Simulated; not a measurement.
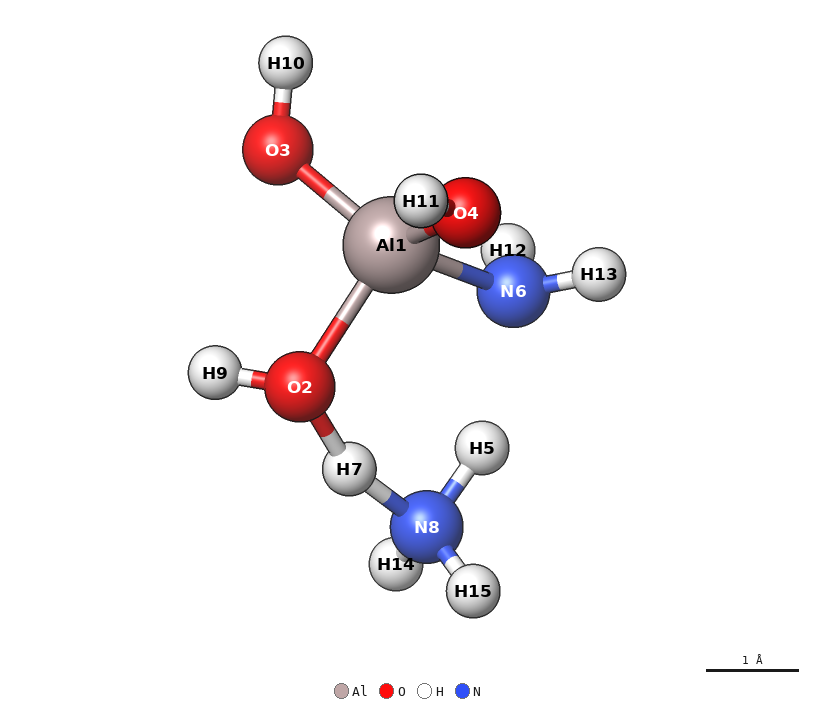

The view is orthographic, and the bar gives the scale. The computed structure is the end point of a PBE0-D4/def2-TZVP saddle-point search.

Give an XYZ file in the frame of the picture: x to the right, y up, z towards the viewer, origin at the mean of the atomic positions.

```xyz
15
AlH9N2O3
Al  -0.17   1.00   0.49
O   -1.17  -0.55   0.62
O   -1.41   2.04  -0.13
O    0.64   1.35   1.97
H    0.82  -1.22  -0.88
N    1.16   0.49  -0.72
H   -0.63  -1.45  -0.03
N    0.22  -2.08  -0.70
H   -2.10  -0.40   0.42
H   -1.32   2.99  -0.09
H    0.15   1.48   2.78
H    1.11   0.94  -1.63
H    2.10   0.68  -0.37
H   -0.12  -2.49  -1.56
H    0.72  -2.78  -0.17
```

Timing: the run behind this (15 atoms in its input) took 25 s of wall time on 4 threads of AMD EPYC 7R13. The host was shared with other jobs. The program was a development build.
